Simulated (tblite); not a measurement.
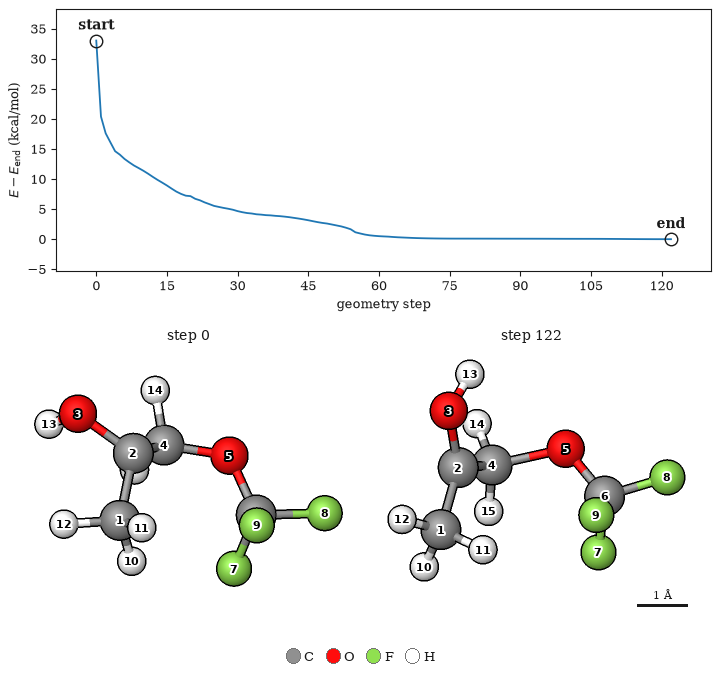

First and last geometry of a relaxation of C$_{4}$H$_{6}$F$_{3}$O$_{2}$ (multiplicity 2), with the history of the run. Style: ball-and-stick. Shown from a free direction.

Method: tblite 0.8.0, GFN2-xTB geometry optimisation, gas phase. 

> What do the curves and the structures tell?

It converged. After 122 geometry steps the energy has fallen by 33.0 kcal/mol. The largest move after the best rigid fit is that of H13, 1.99 Å. By element the largest moves are H 1.99 Å, F 0.79 Å, O 0.65 Å, C 0.56 Å. Among the contacts that change: C4–O5 1.348 → 1.532 Å, C6–F8 1.436 → 1.333 Å, C1–H12 1.152 → 1.087 Å, O5–C6 1.357 → 1.304 Å. Among the angles between lasting bonds that change: O3–C2–C4 109.0° → 119.6°, C2–C4–H14 103.7° → 113.6°, H14–C4–H15 101.3° → 110.9°. Among other motions, groups turn about C4–O5 by about 20°. The run took 1.1 s on 1 thread of Intel(R) Xeon(R) Platinum 8259CL CPU @ 2.50GHz (shared host).
